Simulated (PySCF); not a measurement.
CH₇N₂Si (doublet)

```xyz
11

C    -1.3067   -0.5627   -0.2074
Si    0.2770    0.4111    0.4092
N     0.2968    1.7435   -0.5912
N     1.5760   -0.6843    0.1077
H    -1.3107   -1.5284    0.2756
H    -1.2586   -0.6817   -1.2794
H    -2.1902   -0.0028    0.0632
H     0.1380    0.4239    1.8702
H    -0.4817    2.3845   -0.6247
H     1.9453   -0.7319   -0.8273
H     2.3202   -0.7685    0.7783
```

Geometry: GFN2-xTB.

Theory: PySCF, UKS B3LYP, pcH-1 on C H N Si, non-relativistic, mean-field spin-orbit, GIAO.

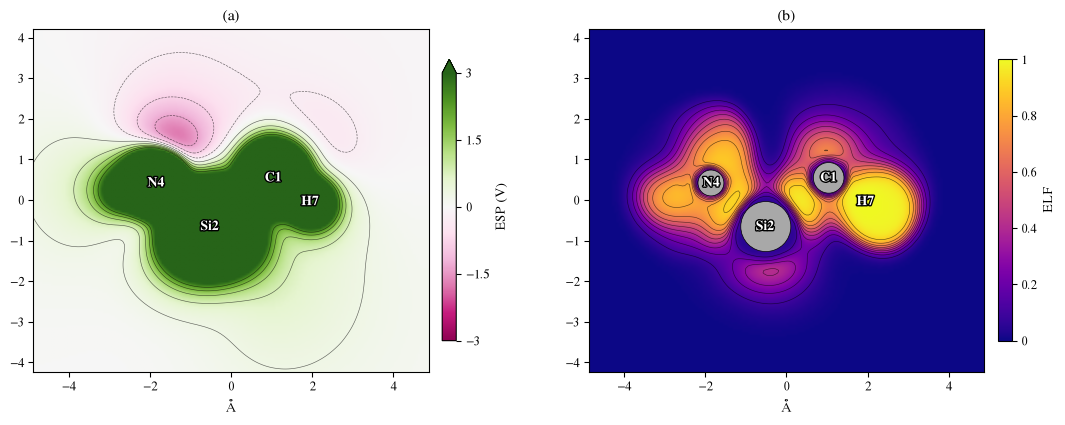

Figure 1. (a) electrostatic potential; (b) ELF on the plane of atoms C1, Si2 and N4. Grey discs cover the atomic cores in the ELF map.

> What does the map show?

The plane passes through C, Si, N and H nuclei. C–Si (1.96 Å): the ELF peaks at about 0.95 between the atoms, as expected for a covalent bond. Si–N (1.73 Å): the ELF peaks at about 0.90 between the atoms; a shared but strongly polarised pair. C–H (1.08 Å): the ELF climbs to about 1 towards the hydrogen, as it does in any bond to H (an ordinary covalent bond to hydrogen). The ELF also peaks beside N4, away from the bonds: non-bonding electrons, paired or unpaired. In this plane, outside the dense part of the molecule, the potential is most negative (−1.7 V) near N4.

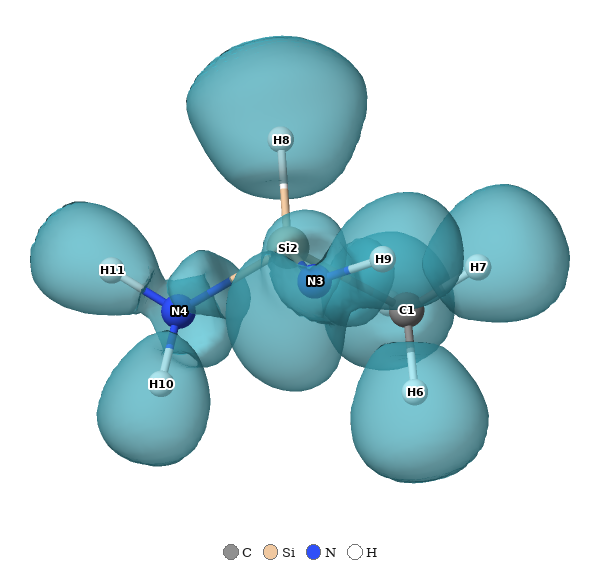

Figure 2. Isosurface of the electron localisation function at 0.8 (cyan), seen from one side. Core shells and regions of very low density are left out.

> What do the ELF domains correspond to?

The surface consists of one region between bonded C–Si atoms (shared pairs), four regions around hydrogen nuclei and two joined regions spread over several atoms (H, N), in which their bonds and any lone pairs are merged.


Si–N (1.67 Å): the ELF peaks at about 0.90 between the atoms (a short, strongly polar bond).

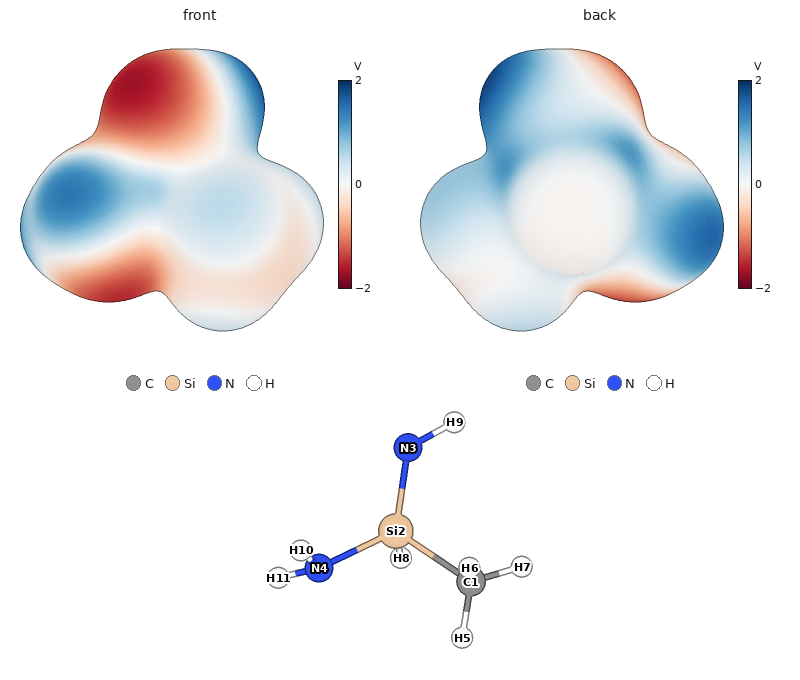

Figure 3. The molecular electrostatic potential painted on the density surface at 0.002 e/bohr³, seen from the front and from behind; red is negative and blue positive. The bare structure is drawn below in the same view.

> Which sites attract a positive test charge, and which a negative one?

A positive charge is drawn to the negative regions and a negative charge to the positive ones. The most negative region (about −1.6 V) lies over N3, the most positive (about +1.7 V) over H9. N3 is a likely acceptor of a hydrogen bond.

Timing: the PySCF run behind this (11 atoms in its input) took 26 s on one thread of Arm Neoverse V1, with a peak memory of 0.69 GiB. The host was shared with other jobs, which can slow a run.
